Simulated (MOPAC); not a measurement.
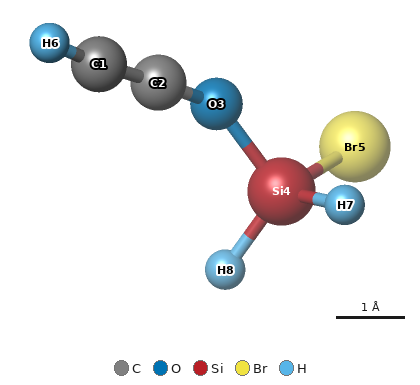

**Figure 1.** The structure (ball-and-stick view, seen at a tilt; atoms are numbered from 1 in the order of the input).

C2H3BrOSi: excited-state calculation

The run: excited-state calculation of C2H3BrOSi, SMILES C#CO[SiH2]Br. Method and program: PM7, closed shell, dispersion built in, COSMO solvent chloroform (MOPAC 23.2.5).

The atoms were displaced at random from an optimised geometry.

Input (job.mop):
```
PM7 EPS=4.71 C.I.=(9,5) CIS 1SCF CHARGE=0 MECI AUX(PRECISION=9) THREADS=1


C -2.372625 1 -0.616234 1 0.165516 1
C -1.289311 1 0.000876 1 0.010237 1
O -0.181930 1 0.588709 1 -0.182838 1
Si 1.404464 1 0.170428 1 -0.041320 1
Br 2.341653 1 2.029288 1 -0.546030 1
H -3.327889 1 -1.057600 1 0.304327 1
H 1.744063 1 -0.174912 1 1.352992 1
H 1.728206 1 -0.852250 1 -1.060861 1
```

Launched with:
```bash
mopac job.mop
```

The program's output:
```
MOPAC v23.2.5
PM7 CALCULATION RESULTS

 *  PM7        - The PM7 Hamiltonian to be used
 *  CIS        - C.I. USES 1 ELECTRON EXCITATIONS ONLY
 *
 *
 *
 *                 CHARGE ON SYSTEM = 0
 *
 *
 *
 *  C.I.=(N,M) - 5 DOUBLY FILLED LEVELS USED IN A C.I. INVOLVING 9 M.O.'S
 *  EPS=4.71   - USE COSMO IMPLICIT SOLVATION MODEL
 *  1SCF       - DO 1 SCF AND THEN STOP
 *  THREADS=1  - MULTI-THREADING NOT USED
 *  AUX        - OUTPUT AUXILIARY INFORMATION
 *  MECI       - M.E.C.I. WORKING TO BE PRINTED
PM7 EPS=4.71 C.I.=(9,5) CIS 1SCF CHARGE=0 MECI AUX(PRECISION=9) THREADS=1

   ATOM   CHEMICAL          X               Y               Z
  NUMBER   SYMBOL      (ANGSTROMS)     (ANGSTROMS)     (ANGSTROMS)

     1       C         -2.37262500  *  -0.61623400  *   0.16551600  *
     2       C         -1.28931100  *   0.00087600  *   0.01023700  *
     3       O         -0.18193000  *   0.58870900  *  -0.18283800  *
     4      Si          1.40446400  *   0.17042800  *  -0.04132000  *
     5      Br          2.34165300  *   2.02928800  *  -0.54603000  *
     6       H         -3.32788900  *  -1.05760000  *   0.30432700  *
     7       H          1.74406300  *  -0.17491200  *   1.35299200  *
     8       H          1.72820600  *  -0.85225000  *  -1.06086100  *

          CARTESIAN COORDINATES

    NO.       ATOM           X           Y           Z

     1         C         -2.3726     -0.6162      0.1655
     2         C         -1.2893      0.0009      0.0102
     3         O         -0.1819      0.5887     -0.1828
     4        Si          1.4045      0.1704     -0.0413
     5        Br          2.3417      2.0293     -0.5460
     6         H         -3.3279     -1.0576      0.3043
     7         H          1.7441     -0.1749      1.3530
     8         H          1.7282     -0.8523     -1.0609

           Empirical Formula: C2 H3 O Si Br  =     8 atoms

      MOLECULAR POINT GROUP   :   Cs

      RHF CALCULATION, NO. OF DOUBLY OCCUPIED LEVELS = 14

 -------------------------------------------------------------------------------
 PM7 EPS=4.71 C.I.=(9,5) CIS 1SCF CHARGE=0 MECI AUX(PRECISION=9) THREADS=1

     1SCF WAS SPECIFIED, SO BFGS WAS NOT USED
     SCF FIELD WAS ACHIEVED

                              PM7 CALCULATION

          FINAL HEAT OF FORMATION =        -20.80996 KCAL/MOL =     -87.06888 KJ/MOL
          VAN DER WAALS AREA      =        142.13 SQUARE ANGSTROMS

          DIELECTRIC ENERGY       =         -0.11588 EV
          COSMO AREA              =        142.13 SQUARE ANGSTROMS
          COSMO VOLUME            =        130.73 CUBIC ANGSTROMS

          IONIZATION POTENTIAL    =         10.201646 EV          STATE:   1 SINGLET A'
          HOMO LUMO ENERGIES (EV) =        -10.202 -0.780
          NO. OF FILLED LEVELS    =         14
          MOLECULAR WEIGHT        =        151.0346         POINT GROUP:  Cs

          MOLECULAR DIMENSIONS (Angstroms)

            Atom       Atom       Distance
            H     6   Br     5     6.51120
            H     8    H     7     2.50706
           Br     5    H     7     1.99693

          SCF CALCULATIONS        =          2

          WALL-CLOCK TIME         =      0.047 SECONDS
          COMPUTATION TIME        =      0.048 SECONDS

   ATOM   CHEMICAL          X               Y               Z
  NUMBER   SYMBOL      (ANGSTROMS)     (ANGSTROMS)     (ANGSTROMS)

     1       C         -2.37262500  *  -0.61623400  *   0.16551600  *
     2       C         -1.28931100  *   0.00087600  *   0.01023700  *
     3       O         -0.18193000  *   0.58870900  *  -0.18283800  *
     4      Si          1.40446400  *   0.17042800  *  -0.04132000  *
     5      Br          2.34165300  *   2.02928800  *  -0.54603000  *
     6       H         -3.32788900  *  -1.05760000  *   0.30432700  *
     7       H          1.74406300  *  -0.17491200  *   1.35299200  *
     8       H          1.72820600  *  -0.85225000  *  -1.06086100  *

                             CARTESIAN COORDINATES

   1    C       -2.372625000    -0.616234000     0.165516000
   2    C       -1.289311000     0.000876000     0.010237000
   3    O       -0.181930000     0.588709000    -0.182838000
   4   Si        1.404464000     0.170428000    -0.041320000
   5   Br        2.341653000     2.029288000    -0.546030000
   6    H       -3.327889000    -1.057600000     0.304327000
   7    H        1.744063000    -0.174912000     1.352992000
   8    H        1.728206000    -0.852250000    -1.060861000

           Empirical Formula: C2 H3 O Si Br  =     8 atoms

      MOLECULAR POINT GROUP   :   Cs

                  EIGENVALUES
 -32.06692 -27.30588 -25.74334 -20.76048 -17.60260 -16.50734 -16.16072 -15.56965
 -13.61710 -12.41614 -11.02190 -10.78675 -10.36678 -10.20165  -0.78034  -0.21785
   1.35344   1.49735   2.11477   3.27666   5.90633   6.49488   6.60385  21.17392
  21.60075  22.13616  22.19745  23.26863 255.77817 256.01349 256.02636 256.56249
 256.56475

              NET ATOMIC CHARGES AND DIPOLE CONTRIBUTIONS

  ATOM NO.   TYPE          CHARGE      No. of ELECS.   s-Pop       p-Pop       d-Pop
    1          C          -0.356099        4.3561     1.13192     3.22418
    2          C           0.217641        3.7824     1.05538     2.72697
    3          O          -0.479071        6.4791     1.69585     4.78322
    4         Si           0.267110        3.7329     0.89391     2.58160     0.25737
    5         Br          -0.080080        7.0801     1.89141     5.18635     0.00232
    6          H           0.219116        0.7809     0.78088
    7          H           0.104165        0.8958     0.89583
    8          H           0.107219        0.8928     0.89278
 DIPOLE           X         Y         Z       TOTAL
 POINT-CHG.     2.290    -2.501     0.756     3.475
 HYBRID        -0.317     0.894    -0.220     0.973
 SUM            1.973    -1.607     0.536     2.601

          ATOMIC ORBITAL ELECTRON POPULATIONS

     Atom    s        px        py        pz      x^2-y^2     xz        z^2       yz        xy
    1  C   1.13192   1.04479   1.04658   1.13280
    2  C   1.05538   0.84520   0.93146   0.95031
    3  O   1.69585   1.31904   1.63704   1.82714
    4 Si   0.89391   0.54614   0.88946   1.14601   0.06572   0.04251   0.04274   0.04182   0.06457
    5 Br   1.89141   1.80593   1.45592   1.92450   0.00066   0.00014   0.00031   0.00057   0.00064
    6  H   0.78088
    7  H   0.89583
    8  H   0.89278

          MULTI-ELECTRON CONFIGURATION INTERACTION CALCULATION

          COMPONENT OF SPIN  =  0.0

           NO OF CONFIGURATIONS CONSIDERED = 41

 CONFIGURATIONS CONSIDERED IN C.I.
 M.O. NUMBER :        10  11  12  13  14  15  16  17  18
          ENERGY

              1        1   1   1   1   1   0   0   0   0
          0.0000       1   1   1   1   1   0   0   0   0

              2        1   1   1   1   1   0   0   0   0
          4.3349       1   1   1   1   0   1   0   0   0

              3        1   1   1   1   1   0   0   0   0
          5.3251       1   1   1   1   0   0   1   0   0

              4        1   1   1   1   1   0   0   0   0
          4.7840       1   1   1   1   0   0   0   1   0

              5        1   1   1   1   1   0   0   0   0
          4.0661       1   1   1   1   0   0   0   0   1

              6        1   1   1   1   1   0   0   0   0
          4.6189       1   1   1   0   1   1   0   0   0

              7        1   1   1   1   1   0   0   0   0
          5.5172       1   1   1   0   1   0   1   0   0

              8        1   1   1   1   1   0   0   0   0
          4.4991       1   1   1   0   1   0   0   1   0

              9        1   1   1   1   1   0   0   0   0
          4.9396       1   1   1   0   1   0   0   0   1

             10        1   1   1   1   1   0   0   0   0
          4.9863       1   1   0   1   1   1   0   0   0

             11        1   1   1   1   1   0   0   0   0
          5.0992       1   1   0   1   1   0   1   0   0

             12        1   1   1   1   1   0   0   0   0
          8.8338       1   1   0   1   1   0   0   1   0

             13        1   1   1   1   1   0   0   0   0
          9.0590       1   1   0   1   1   0   0   0   1

             14        1   1   1   1   1   0   0   0   0
          5.3238       1   0   1   1   1   1   0   0   0

             15        1   1   1   1   1   0   0   0   0
          5.3528       1   0   1   1   1   0   1   0   0

             16        1   1   1   1   1   0   0   0   0
          8.9205       1   0   1   1   1   0   0   1   0

             17        1   1   1   1   1   0   0   0   0
          9.1435       1   0   1   1   1   0   0   0   1

             18        1   1   1   1   1   0   0   0   0
          6.0222       0   1   1   1   1   1   0   0   0

             19        1   1   1   1   1   0   0   0   0
          6.7588       0   1   1   1   1   0   1   0   0

             20        1   1   1   1   1   0   0   0   0
          9.8509       0   1   1   1   1   0   0   1   0

             21        1   1   1   1   1   0   0   0   0
         10.0708       0   1   1   1   1   0   0   0   1

             22        1   1   1   1   0   1   0   0   0
          4.3349       1   1   1   1   1   0   0   0   0

             23        1   1   1   1   0   0   1   0   0
          5.3251       1   1   1   1   1   0   0   0   0

             24        1   1   1   1   0   0   0   1   0
          4.7840       1   1   1   1   1   0   0   0   0

             25        1   1   1   1   0   0   0   0   1
          4.0661       1   1   1   1   1   0   0   0   0

             26        1   1   1   0   1   1   0   0   0
          4.6189       1   1   1   1   1   0   0   0   0

             27        1   1   1   0   1   0   1   0   0
          5.5172       1   1   1   1   1   0   0   0   0

             28        1   1   1   0   1   0   0   1   0
          4.4991       1   1   1   1   1   0   0   0   0

             29        1   1   1   0   1   0   0   0   1
          4.9396       1   1   1   1   1   0   0   0   0

             30        1   1   0   1   1   1   0   0   0
          4.9863       1   1   1   1   1   0   0   0   0

             31        1   1   0   1   1   0   1   0   0
          5.0992       1   1   1   1   1   0   0   0   0

             32        1   1   0   1   1   0   0   1   0
          8.8338       1   1   1   1   1   0   0   0   0

             33        1   1   0   1   1   0   0   0   1
          9.0590       1   1   1   1   1   0   0   0   0

             34        1   0   1   1   1   1   0   0   0
          5.3238       1   1   1   1   1   0   0   0   0

             35        1   0   1   1   1   0   1   0   0
          5.3528       1   1   1   1   1   0   0   0   0

             36        1   0   1   1   1   0   0   1   0
          8.9205       1   1   1   1   1   0   0   0   0

             37        1   0   1   1   1   0   0   0   1
          9.1435       1   1   1   1   1   0   0   0   0

             38        0   1   1   1   1   1   0   0   0
          6.0222       1   1   1   1   1   0   0   0   0

             39        0   1   1   1   1   0   1   0   0
          6.7588       1   1   1   1   1   0   0   0   0

             40        0   1   1   1   1   0   0   1   0
          9.8509       1   1   1   1   1   0   0   0   0

             41        0   1   1   1   1   0   0   0   1
         10.0708       1   1   1   1   1   0   0   0   0

  STATE       ENERGY (EV)        Q.N.  SPIN   SYMMETRY              POLARIZATION
         ABSOLUTE     RELATIVE                                X           Y           Z

    1+    0.000000    0.000000     1+  SINGLET     A'
    2     3.106477    3.106477     1   TRIPLET     A'
    3     3.375262    3.375262     1   TRIPLET     A"
    4     3.697456    3.697456     2   TRIPLET     A'
    5     3.722344    3.722344     1   SINGLET     A"        0.0001      0.0002      0.0008
    6     4.067187    4.067187     2   TRIPLET     A"
    7     4.146879    4.146879     2   SINGLET     A'        0.0973      0.0223      0.0021
    8     4.235849    4.235849     1   TRIPLET     ????
    9     4.310334    4.310334     2   TRIPLET     ????
   10     4.349816    4.349816     3   TRIPLET     ????
   11     4.406180    4.406180     1   SINGLET     ????      0.0033      0.0007      0.0008
   12     4.582652    4.582652     2   SINGLET     A"        0.0001      0.0000      0.0001
   13     4.474315    4.474315     3   TRIPLET     A'
   14     4.583120    4.583120     3   SINGLET     A"        0.0029      0.0019      0.0087
   15     4.635221    4.635221     2   SINGLET     ????      0.1735      0.0114      0.0011
   16     4.704589    4.704589     3   SINGLET     A'        0.0027      0.0104      0.0007
   17     5.333245    5.333245     4   TRIPLET     ????
   18     5.218267    5.218267     5   TRIPLET     ????
   19     5.101617    5.101617     3   SINGLET     ????      0.0000      0.0009      0.0173
   20     5.162937    5.162937     4   TRIPLET     A'
   21     5.524435    5.524435     4   SINGLET     A'        0.0002      0.0001      0.0000
   22     5.056517    5.056517     3   TRIPLET     A"
   23     5.104879    5.104879     4   SINGLET     A"        0.0002      0.0000      0.0025
   24     5.768115    5.768115     5   SINGLET     A'        0.3332      0.1077      0.0065
   25     5.857366    5.857366     5   TRIPLET     A'
   26     5.999978    5.999978     6   SINGLET     A'        0.0228      0.0380      0.0025
   27     6.277132    6.277132     6   TRIPLET     A'
   28     7.241322    7.241322     7   SINGLET     A'        1.6200      0.9668      0.0647
   29     7.941330    7.941330     8   SINGLET     A'        0.0088      0.1874      0.0147
   30     7.745006    7.745006     7   TRIPLET     A'
   31     7.793917    7.793917     9   SINGLET     A'        0.0046      0.0390      0.0024
   32     7.938116    7.938116     4   TRIPLET     A"
   33     7.947670    7.947670     5   SINGLET     A"        0.0000      0.0003      0.0010
   35     7.914566    7.914566     6   SINGLET     A"
   36     8.080632    8.080632     8   TRIPLET     A'
   37     8.099442    8.099442    10   SINGLET     A'        0.0004      0.0056      0.0004
   38     9.123970    9.123970     6   TRIPLET     A"
   39     9.177136    9.177136     7   SINGLET     A"        0.0000      0.0012      0.0129
   40     9.285614    9.285614     9   TRIPLET     A'
   41     9.335562    9.335562    11   SINGLET     A'        0.0000      0.0000      0.0000
           The "+" symbol indicates the root used.

 *                    *
 * JOB ENDED NORMALLY *
 *                    *

 TOTAL JOB TIME:             0.08 SECONDS

 == MOPAC DONE ==
```

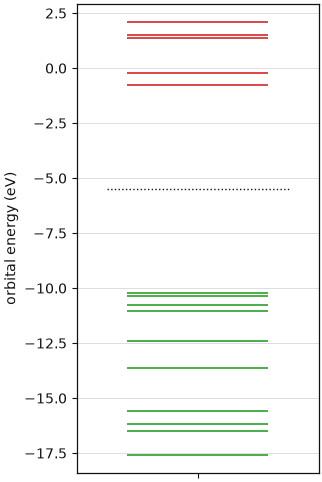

**Figure 2.** Orbital energies near the frontier; the dotted line parts filled from empty levels, and levels within 0.02 eV of each other stand side by side. Highest filled −10.20 eV, lowest empty −0.78 eV, 9.42 eV apart.

Summary:

```csv
quantity,value
outcome,converged
heat of formation,−20.81 kcal/mol
basis functions,33
HOMO,−10.20 eV
LUMO,−0.78 eV
dipole moment,2.60 D
hardware,"1 thread of Arm Neoverse N1, 60 GiB of memory available, shared host"
peak memory,0.16 GiB
```

Remarks:

MOPAC's energies along a path are heats of formation.
